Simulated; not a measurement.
# How the conductance of Cu/BN/Ni changes with thickness, part 5 of 7

Wanted: T(E), the conductance and its decay constant for Cu/BN/Ni. The lower electrode is Cu fcc(111), the upper one Ni fcc(111); the barrier is BN wurtzite(0001) (whole bilayers). In the first transport cell, after relaxation, the nearest pair of electrode and barrier is Cu–N at 2.00 Å, along the normal, at the lower face and Ni–N at 2.24 Å, along the normal, at the upper one. All share a net of side 2.567 Å, which strains the lower electrode by +0.0 %, the upper one by +3.1 % and the barrier by +0.3 %, against typed lattice constants near PBE's. The first steps treat the bulk electrodes alone.

PBE DFT, plane waves, PAW files (the session's first sound run).

So far. Step 4 (Relaxation): The largest force component on a free atom ends at 0.031 eV/Å. The work functions of the outer faces are 4.81 and 4.94 eV. Step 5 (The open system: T(E)): At the Fermi level the transmission is 0.014 (up) and 0.020 (down), as a zone mean for one spin on this coarse mesh. At the Fermi level the layers of this cell's barrier hold from 0.0076 to 0.099 states an eV and atom. In the worse lead the potential repeats within 24.9 meV, which the program lets pass.

**6. Conductance, atomic planes in the barrier 4, gap between the electrodes 6.34 Å**

Level of this step: PBE DFT, plane waves, PAW files; ballistic transmission by layer matching between semi-infinite leads.

System of this step: Cu/BN/Ni. The cell holds 22 atoms: 8 Cu, 2 N, 2 B and 10 Ni. Cell: a = 2.567 Å, b = 2.567 Å, c = 52.955 Å, α = 90.0°, β = 90.0°, γ = 120.0°. Regions: left electrode, 8 atoms (8 Cu); barrier, 4 atoms (2 N and 2 B); right electrode, 10 atoms (10 Ni). Vacuum lies along c.

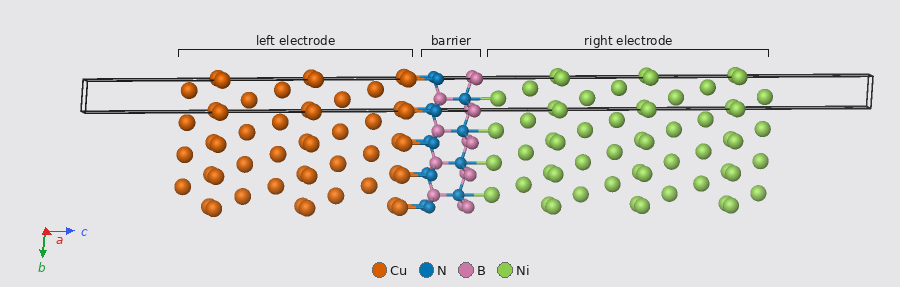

The cell of this step (copper orange, nitrogen blue, boron pink, nickel green). Bonds to atoms that aren't drawn are left out. 1×4×1 cells are drawn. Some periodic images of atoms are drawn too.

The conductance needs T(E) within ten thermal energies of the Fermi level, on steps under 1.5 kT, and a finer mesh (36×36), since the current can rest on few wavevectors.

input.yaml reads:

```yaml
crystal:
  lattice:
    - [2.567, 0.0, 0.0]
    - [-1.2835, 2.2230872115, 0.0]
    - [0.0, 0.0, 52.954716155]
  atoms:
    - { symbol: Cu, position: [0.66666667, 0.33333333, 0.1321884151] }
    - { symbol: Cu, position: [0.0, 0.0, 0.1717434895] }
    - { symbol: Cu, position: [0.33333333, 0.66666667, 0.2112985639] }
    - { symbol: Cu, position: [0.66666667, 0.33333333, 0.2508536382] }
    - { symbol: Cu, position: [0.0, 0.0, 0.2904087126] }
    - { symbol: Cu, position: [0.33333333, 0.66666667, 0.329963787] }
    - { symbol: Cu, position: [0.66666667, 0.33333333, 0.3695188614] }
    - { symbol: Cu, position: [0.0, 0.0, 0.4085098883] }
    - { symbol: "N", position: [0.0, 0.0, 0.4461968584] }
    - { symbol: B, position: [0.33333333, 0.66666667, 0.4544204832] }
    - { symbol: "N", position: [0.33333333, 0.66666667, 0.486067697] }
    - { symbol: B, position: [0.0, 0.0, 0.4953909375] }
    - { symbol: Ni, position: [0.33333333, 0.66666667, 0.5283274398], spin: 0.7 }
    - { symbol: Ni, position: [0.66666667, 0.33333333, 0.5663116536], spin: 0.7 }
    - { symbol: Ni, position: [0.0, 0.0, 0.603999145], spin: 0.7 }
    - { symbol: Ni, position: [0.33333333, 0.66666667, 0.6416866365], spin: 0.7 }
    - { symbol: Ni, position: [0.66666667, 0.33333333, 0.6793741279], spin: 0.7 }
    - { symbol: Ni, position: [0.0, 0.0, 0.7170616193], spin: 0.7 }
    - { symbol: Ni, position: [0.33333333, 0.66666667, 0.7547491107], spin: 0.7 }
    - { symbol: Ni, position: [0.66666667, 0.33333333, 0.7924366021], spin: 0.7 }
    - { symbol: Ni, position: [0.0, 0.0, 0.8301240935], spin: 0.7 }
    - { symbol: Ni, position: [0.33333333, 0.66666667, 0.8678115849], spin: 0.7 }
magnetization:
  spin_polarized: true
kpoints:
  mp_grid: { grid: [12, 12, 1] }
scf:
  occupations: { method: fermi_dirac, width: 0.1 }
  max_iter: 150
hamiltonian:
  xc: pbe
output:
  transmission:
    kmesh: [36, 36]
    e_range: [-0.26, 0.27]
    de: 0.0375
    leads: [[3, 4], [17, 18]]
```

Command:

```console
> dft run input.yaml --threads 4 --pin off --max-ram 12288MiB --backend cpu --events-out ev --progress --plain --runs-dir out
```

Numbers of over 12 decimals in the logs are rounded to 6 here.

The log of the run:

```text
[...]
Crystal: 22 atoms, lattice volume = 302.195 Å³
Basis set: ecut = 420 eV, 6063 PW (Γ)
Bands: 213, of which v1, the nominal top of the filled ones, is band 174 counted from 1 (173 counted from 0)
Symmetry: 6 space group operations
[...]
k-points: 19 of 144 (time reversal used)
[...]
Starting moments: Σ|m| = 7 μB on 10 of 22 sites
[...]
SCF iter   1: F=—  HF=-112477.969780 eV  |F-HF|=—  |Δ(HF+E_count)|=         —  Δρ=1.82e-1 (↑1.64e-1 ↓1.82e-1)  dr2=8.01e3  dr2_m=6.31e0  M=1.130 μB ∫|m|=1.347 μB  β_m=0.30  ethr=3.10e-3  ⟨swp⟩=6.3  Hψ=30545  notcnv=0  defer=378
[...]
SCF iter  24: F=-112480.250112 eV  HF=-112480.250112 eV  |F-HF|=5.62e-8  |Δ(HF+E_count)|=  7.28e-10  Δρ=1.18e-6 (↑1.74e-7 ↓1.18e-6)  dr2=5.72e-8  dr2_m=7.96e-10  M=6.151 μB ∫|m|=7.057 μB  ethr=1.19e-11  ⟨swp⟩=10.6  Hψ=33561  notcnv=0
SCF 1 converged in 24 iterations: F = -112480.250112 eV  dr2 = 5.72e-8
[...]
transmission: 968 of 9652 steps passed
transmission: 1934 of 9652 steps passed
[...]
transmission: 9652 of 9652 steps passed
SCF converged after 24 iterations
Magnetization: 6.1507 μB (177.0754 up, 170.9246 down)
Absolute magnetization: 7.0650 μB (∫|ρ↑−ρ↓|, with the PAW one-centre terms)
[...]
Per-site moments (μB) at R_I (Å): [(-4.580894871918361e-5, 1.058443), (-2.4819920898314823e-5, 1.058443), (-1.7870697794130868e-5, 1.058443), (-2.261814887015737e-5, 1.058443), (-2.545434247728874e-5, 1.058443), (-9.297348810253803e-5, 1.058443), (-0.0001675, 1.048410), (0.000333732, 0.823227), (0.000820335, 0.637194), (0.000758954, 0.637194), (0.00395629, 0.644378), (-0.00304729, 0.644378), (0.244516, 0.923114), (0.662889, 1.025412), (0.695311, 1.025412), (0.693099, 1.025412), (0.688166, 1.025412), (0.688577, 1.025412), (0.688160, 1.025412), (0.691883, 1.025412), (0.738635, 1.025412), (0.747581, 1.025412)]
Free energy (F): -112480.250112 eV
[...]
Internal energy: -112479.594056 eV  (E = F + TS)
E sigma→0 (E₀):  -112479.922084 eV
Entropy (-TS):   -0.656056 eV (-29.821 meV/atom)
Fermi energy:    11.562369 eV
[...]
--- Band table (eV; the first three rows and the last of 38) ---
  k-point 0 ↑: bands = [... 170 lower, 10.3140, 10.3343, 10.3343, 10.3822, 10.3822, 10.5049, 10.5049, 10.6618, ... 35 higher]
  k-point 1 ↑: bands = [... 170 lower, 10.3238, 10.3657, 10.3813, 10.4143, 10.4406, 10.4998, 10.5158, 10.6368, ... 35 higher]
  k-point 2 ↑: bands = [... 170 lower, 10.3000, 10.4116, 10.4182, 10.4932, 10.5598, 10.5985, 10.6866, 10.7508, ... 35 higher]
  k-point 18 ↓: bands = [... 170 lower, 13.8266, 14.8244, 14.8255, 14.8522, 14.9817, 14.9837, 15.1986, 15.2937, ... 35 higher]
--- Transmission ---
  basis      : 55 plane waves across, 38 finite elements along
  points     : 127, standing for a mesh of 36 x 36
  filling    : by the input's occupations and mesh, since the crystals that have channels conduct as metals do. If one of these is a semiconductor, that mesh has misplaced its level
[...]
filled         : 22.8 meV under the level at which it is neutral
    channels       : 7.939815e-1 up, 7.939815e-1 down
    conductance    : 1.0750e15 S/m² at 300 K; may be off by some 0.0 % by where its bands' edges are placed, 2.2 % from the k-mesh, 0.4 % from the distance to neutral
    slowest decay  : 0.0766 /Å at (0.4444, 0.1111)
[...]
filled         : 16.5 meV under the level at which it is neutral
    channels       : 6.697531e-1 up, 1.812500e0 down
[...]
slowest decay  : 0.0683 /Å at (0.2500, 0.1944)
  junction   : crystal 0 to crystal 1, 13.63 to 36.28 Å
    transmission   : 1.483218e-1 up, 1.773244e-1 down
    conductance    : 2.1978e14 S/m² at 300 K (2.3072e14 on every other point, 2.2207e14 on every other energy)
    error estimate : 1.0 % from the energy spacing and 0.9 % from band edges of the leads and from resonances (wavevectors taken as independent; lower de), 3.6 % from the k-mesh, 111.0 % from the steps of its leads' Hamiltonians or their offsets (lay more layers), 2.0 % from the distance to neutral
    resistance     : 3.7344e-3 Ω µm² beyond half of each lead's own
```

It took 6 min on 4 threads of Arm Neoverse V2, shared host; peak memory 2.6 GiB; 23 min of CPU time.

This step gave:

```
free energy                                   : -112480.2501 eV
Fermi energy                                  : 11.56 eV
magnetization                                 : 6.151 μB
absolute magnetization                        : 7.065 μB
transmission at the Fermi level, spin up      : 0.1483
transmission at the Fermi level, spin down    : 0.1773
potential step in the lower lead              : 23.5 meV
ballistic conductance of the lower lead       : 1.08e15 S/m²
potential step in the upper lead              : 2.1 meV
ballistic conductance of the upper lead       : 1.69e15 S/m²
junction conductance                          : 2.20e14 S/m²
error estimates by source, in the log's order : 1, 0.9, 3.6, 111, 2 %
resistance-area product beyond the leads      : 0.003734 Ω um²
```

Each spin. The transmission, zone mean by energy, zero at the Fermi level:

```tsv
energy (eV)	transmission, up	transmission, down
-0.260	0.164	0.174
-0.223	0.165	0.178
-0.185	0.164	0.174
-0.147	0.157	0.174
-0.110	0.152	0.188
-0.072	0.147	0.174
-0.035	0.145	0.190
0.003	0.148	0.177
0.040	0.142	0.165
0.077	0.139	0.162
0.115	0.132	0.153
0.152	0.127	0.150
0.190	0.127	0.144
0.228	0.123	0.140
0.265	0.123	0.133
```

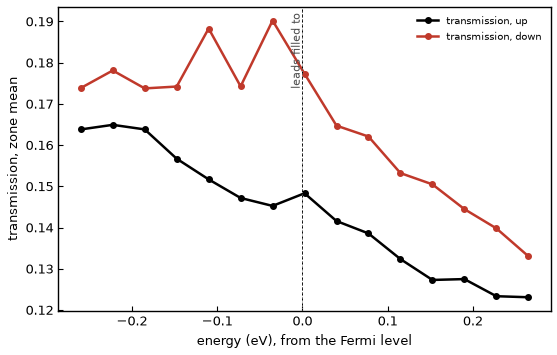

Transmission, zone mean against energy.

Each spin. Table of open channels, zone mean by energy, zero at the Fermi level:

```tsv
energy (eV)	lower lead, up	upper lead, up	lower lead, down	upper lead, down
-0.260	0.780	0.596	0.780	1.53
-0.223	0.780	0.628	0.780	1.48
-0.185	0.780	0.633	0.780	1.53
-0.147	0.780	0.633	0.780	1.61
-0.110	0.785	0.642	0.785	1.62
-0.072	0.785	0.642	0.785	1.73
-0.035	0.785	0.660	0.785	1.74
0.003	0.794	0.670	0.794	1.81
0.040	0.794	0.679	0.794	1.93
0.077	0.803	0.693	0.803	2.02
0.115	0.822	0.698	0.822	2.08
0.152	0.822	0.698	0.822	1.99
0.190	0.822	0.707	0.822	1.85
0.228	0.822	0.715	0.822	1.58
0.265	0.822	0.725	0.822	1.39
```

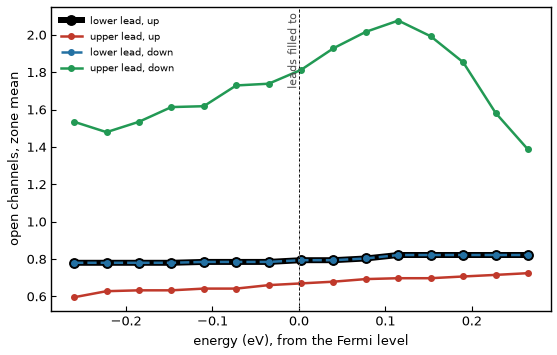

Open channels, zone mean, plotted against energy.

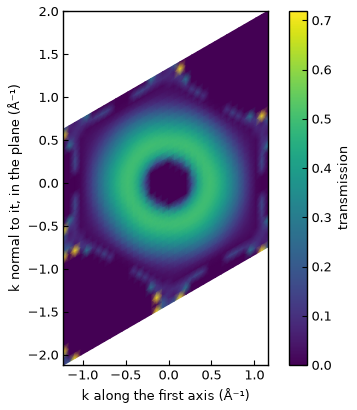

Transmission over k1 and k2. At 0.0025 eV from the Fermi level, spin up.

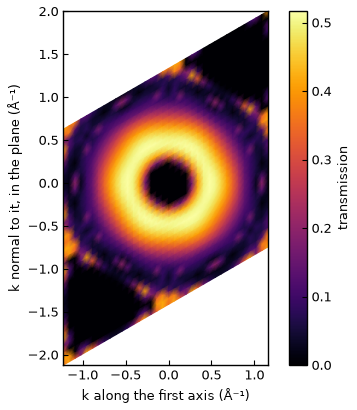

Transmission over k1 and k2. At 0.0025 eV from the Fermi level, spin dn.

G = 2.2e14 S/m² (1/G = 0.00455 Ω µm²). The largest error estimate is 111 %, from the leads' potential steps. In the worse lead the potential repeats within 24 meV, which the program lets pass, though it still puts 111 % of error on the junction's conductance through them. By hand, Landauer's formula with T at one energy: G = (e²/h) ΣT / A = 3.874e-5 S × 0.326 / 5.707 Å² = 2.2e14 S/m², with T summed over both spins. The printed value averages T over the Fermi window and is 0.99 times this.

**7. Conductance, 26 atoms**

System of this step: Cu/BN/Ni. The cell holds 26 atoms: 8 Cu, 4 N, 4 B and 10 Ni. Cell: a = 2.567 Å, b = 2.567 Å, c = 57.219 Å, α = 90.0°, β = 90.0°, γ = 120.0°. Regions: left electrode, 8 atoms (8 Cu); barrier, 8 atoms (4 N and 4 B); right electrode, 10 atoms (10 Ni). Vacuum lies along c.

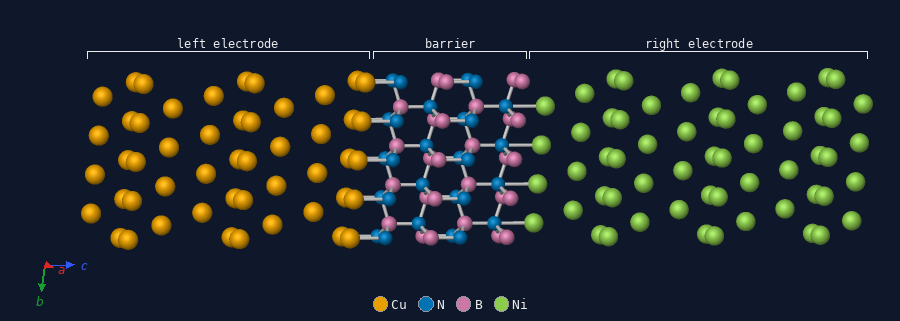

The cell of this step (copper orange, nitrogen blue, boron pink, nickel green). Bonds to atoms that aren't drawn are left out. 1×4×1 cells are drawn. Some periodic images of atoms are drawn too.

Barrier layers are added or taken out in the middle, and the relaxed faces stay.

input.yaml reads:

```yaml
crystal:
  lattice:
    - [2.567, 0.0, 0.0]
    - [-1.2835, 2.2230872115, 0.0]
    - [0.0, 0.0, 57.2188241044]
  atoms:
    - { symbol: Cu, position: [0.66666667, 0.33333333, 0.122337362] }
    - { symbol: Cu, position: [0.0, 0.0, 0.1589446809] }
    - { symbol: Cu, position: [0.33333333, 0.66666667, 0.1955519997] }
    - { symbol: Cu, position: [0.66666667, 0.33333333, 0.2321593185] }
    - { symbol: Cu, position: [0.0, 0.0, 0.2687666373] }
    - { symbol: Cu, position: [0.33333333, 0.66666667, 0.3053739561] }
    - { symbol: Cu, position: [0.66666667, 0.33333333, 0.3419812749] }
    - { symbol: Cu, position: [0.0, 0.0, 0.3780665807] }
    - { symbol: "N", position: [0.0, 0.0, 0.4129450117] }
    - { symbol: B, position: [0.33333333, 0.66666667, 0.4205557888] }
    - { symbol: "N", position: [0.33333333, 0.66666667, 0.449844563] }
    - { symbol: B, position: [0.0, 0.0, 0.4580945749] }
    - { symbol: "N", position: [0.0, 0.0, 0.4870607667] }
    - { symbol: B, position: [0.33333333, 0.66666667, 0.4953038929] }
    - { symbol: "N", position: [0.33333333, 0.66666667, 0.5243673798] }
    - { symbol: B, position: [0.0, 0.0, 0.5329958262] }
    - { symbol: Ni, position: [0.33333333, 0.66666667, 0.5634778076], spin: 0.7 }
    - { symbol: Ni, position: [0.66666667, 0.33333333, 0.5986313308], spin: 0.7 }
    - { symbol: Ni, position: [0.0, 0.0, 0.6335102442], spin: 0.7 }
    - { symbol: Ni, position: [0.33333333, 0.66666667, 0.6683891576], spin: 0.7 }
    - { symbol: Ni, position: [0.66666667, 0.33333333, 0.703268071], spin: 0.7 }
    - { symbol: Ni, position: [0.0, 0.0, 0.7381469844], spin: 0.7 }
    - { symbol: Ni, position: [0.33333333, 0.66666667, 0.7730258978], spin: 0.7 }
    - { symbol: Ni, position: [0.66666667, 0.33333333, 0.8079048112], spin: 0.7 }
    - { symbol: Ni, position: [0.0, 0.0, 0.8427837246], spin: 0.7 }
    - { symbol: Ni, position: [0.33333333, 0.66666667, 0.877662638], spin: 0.7 }
magnetization:
  spin_polarized: true
kpoints:
  mp_grid: { grid: [12, 12, 1] }
scf:
  occupations: { method: fermi_dirac, width: 0.1 }
  max_iter: 150
hamiltonian:
  xc: pbe
output:
  transmission:
    kmesh: [36, 36]
    e_range: [-0.26, 0.27]
    de: 0.0375
    leads: [[3, 4], [21, 22]]
```

The log of the run:

```text
[...]
Crystal: 26 atoms, lattice volume = 326.529 Å³
Basis set: ecut = 420 eV, 6557 PW (Γ)
Bands: 223, of which v1, the nominal top of the filled ones, is band 182 counted from 1 (181 counted from 0)
Symmetry: 6 space group operations
[...]
k-points: 19 of 144 (time reversal used)
[...]
Starting moments: Σ|m| = 7 μB on 10 of 26 sites
[...]
SCF iter   1: F=—  HF=-113563.758442 eV  |F-HF|=—  |Δ(HF+E_count)|=         —  Δρ=1.77e-1 (↑1.59e-1 ↓1.77e-1)  dr2=9.50e3  dr2_m=6.23e0  M=1.155 μB ∫|m|=1.387 μB  β_m=0.30  ethr=3.10e-3  ⟨swp⟩=6.3  Hψ=32080  notcnv=0  defer=261
[...]
SCF iter  22: F=-113564.464324 eV  HF=-113564.464324 eV  |F-HF|=7.82e-8  |Δ(HF+E_count)|=   2.55e-9  Δρ=1.70e-6 (↑7.14e-7 ↓1.70e-6)  dr2=7.84e-8  dr2_m=1.37e-9  M=6.089 μB ∫|m|=6.984 μB  ethr=2.75e-11  ⟨swp⟩=11.5  Hψ=37963  notcnv=0
SCF 1 converged in 22 iterations: F = -113564.464324 eV  dr2 = 7.84e-8
[...]
transmission: 1097 of 10922 steps passed
transmission: 2188 of 10922 steps passed
[...]
transmission: 10922 of 10922 steps passed
SCF converged after 22 iterations
Magnetization: 6.0889 μB (185.0444 up, 178.9556 down)
Absolute magnetization: 6.9916 μB (∫|ρ↑−ρ↓|, with the PAW one-centre terms)
[...]
Per-site moments (μB) at R_I (Å): [(-1.1735507769035428e-5, 1.058443), (-8.151663023799841e-6, 1.058443), (-6.0482388520276225e-6, 1.058443), (-5.889122657799424e-6, 1.058443), (-9.641883202851582e-6, 1.058443), (-1.1363312547070882e-5, 1.058443), (-1.4117212725697358e-6, 1.048410), (8.733555924924823e-5, 0.823227), (0.000129156, 0.637194), (1.3619076828808787e-5, 0.637194), (0.000188216, 0.641611), (6.07442487764791 [...]
Free energy (F): -113564.464324 eV
[...]
Internal energy: -113563.802929 eV  (E = F + TS)
E sigma→0 (E₀):  -113564.133627 eV
Entropy (-TS):   -0.661395 eV (-25.438 meV/atom)
Fermi energy:    11.571625 eV
[...]
--- Band table (eV; the first three rows and the last of 38) ---
  k-point 0 ↑: bands = [... 178 lower, 10.3300, 10.3935, 10.3935, 10.5067, 10.5067, 10.6651, 10.6651, 10.8195, ... 37 higher]
  k-point 1 ↑: bands = [... 178 lower, 10.3910, 10.4269, 10.4431, 10.4668, 10.5157, 10.5233, 10.6734, 10.6734, ... 37 higher]
  k-point 2 ↑: bands = [... 178 lower, 10.3484, 10.4224, 10.4295, 10.5046, 10.5708, 10.6259, 10.6967, 10.8425, ... 37 higher]
  k-point 18 ↓: bands = [... 178 lower, 13.6775, 14.8393, 14.8399, 14.8682, 14.9968, 14.9985, 15.2259, 15.3327, ... 37 higher]
--- Transmission ---
  basis      : 55 plane waves across, 43 finite elements along
  points     : 127, standing for a mesh of 36 x 36
[...]
filled         : 28.2 meV under the level at which it is neutral
    channels       : 7.939815e-1 up, 7.939815e-1 down
[...]
slowest decay  : 0.0760 /Å at (0.0833, 0.0000)
[...]
filled         : 16.4 meV under the level at which it is neutral
    channels       : 6.697531e-1 up, 1.821759e0 down
[...]
slowest decay  : 0.0700 /Å at (0.4722, 0.0556)
  junction   : crystal 0 to crystal 1, 13.63 to 40.55 Å
    transmission   : 1.380559e-2 up, 1.791972e-2 down
[...]
resistance     : 4.6008e-2 Ω µm² beyond half of each lead's own
```

It took 6.6 min on 4 threads; peak memory 3 GiB.

Numbers from this step:

```yaml
free_energy: -113564.4643 eV
fermi_energy: 11.57 eV
magnetization: 6.089 μB
absolute_magnetization: 6.992 μB
transmission_at_the_fermi_level_spin_up: 0.01381
transmission_at_the_fermi_level_spin_down: 0.01792
potential_step_in_the_lower_lead: 24.9 meV
ballistic_conductance_of_the_lower_lead: 1.07e15 S/m²
potential_step_in_the_upper_lead: 1.9 meV
junction_conductance: 2.14e13 S/m²
error_estimates_by_source_in_the_log_s_order: 0, 0.8, 6.8, 13.1, 5.1 %
resistance_area_product_beyond_the_leads: 0.04601 Ω um²
```

Each spin. The transmission, zone mean by energy, zero at the Fermi level:

```tsv
energy (eV)	transmission, up	transmission, down
-0.260	0.0215	0.0230
-0.223	0.0204	0.0228
-0.185	0.0192	0.0214
-0.147	0.0180	0.0222
-0.110	0.0166	0.0197
-0.072	0.0156	0.0203
-0.035	0.0147	0.0184
0.003	0.0138	0.0179
0.040	0.0128	0.0158
0.077	0.0119	0.0150
0.115	0.0107	0.0134
0.152	0.0100	0.0126
0.190	0.00948	0.0118
0.228	0.00887	0.0111
0.265	0.00828	0.00994
```

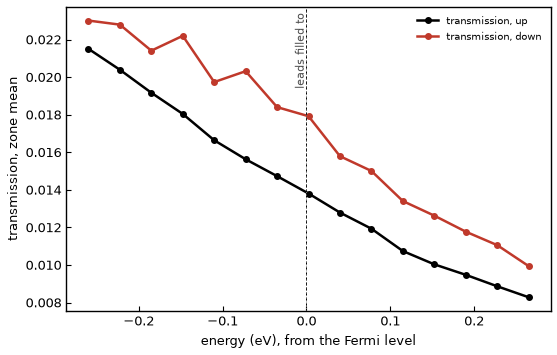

Transmission, zone mean, plotted against energy.

Each spin. The open channels, zone mean by energy, zero at the Fermi level:

```tsv
energy (eV)	lower lead, up	upper lead, up	lower lead, down	upper lead, down
-0.260	0.780	0.596	0.780	1.53
-0.223	0.780	0.628	0.780	1.48
-0.185	0.780	0.633	0.780	1.53
-0.147	0.780	0.633	0.780	1.61
-0.110	0.785	0.642	0.785	1.62
-0.072	0.785	0.642	0.785	1.73
-0.035	0.785	0.660	0.785	1.74
0.003	0.794	0.670	0.794	1.82
0.040	0.794	0.679	0.794	1.93
0.077	0.803	0.693	0.803	2.02
0.115	0.831	0.698	0.831	2.08
0.152	0.822	0.698	0.822	1.99
0.190	0.822	0.707	0.822	1.84
0.228	0.822	0.715	0.822	1.58
0.265	0.822	0.725	0.822	1.39
```

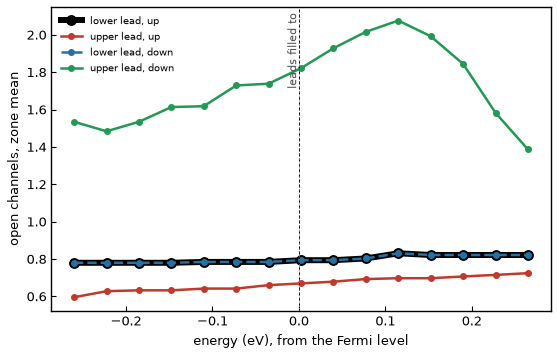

Open channels, zone mean, plotted against energy.

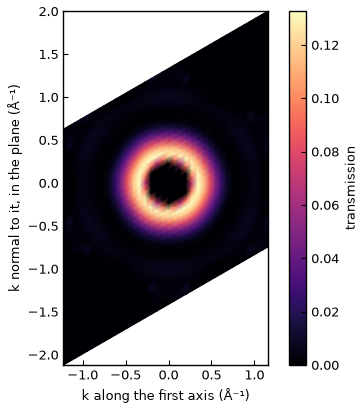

Transmission over k1 and k2. At 0.0025 eV from the Fermi level, spin up.

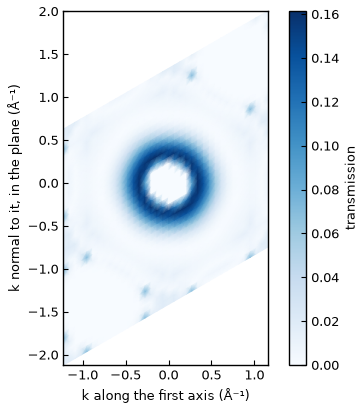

Transmission over k1 and k2. At 0.0025 eV from the Fermi level, spin dn.

G = 2.1e13 S/m² (1/G = 0.0468 Ω µm²), 0.097 times the step before of this kind. The largest error estimate is 13 %, from the leads' potential steps. In the worse lead the potential repeats within 24.9 meV, which the program lets pass, though it still puts 13 % of error on the junction's conductance through them.

(Continued in part 6 of 7.)

[Logs are printed without paths, hosts, clocks, repeated set-up lines and the standing remarks that a program may print on its own settings, such as how far it seeks lower states.]

[Hosts, paths, dates, database ids (printed as entryN), source tags and the programs' standing remarks are cut or masked in the printed files.]
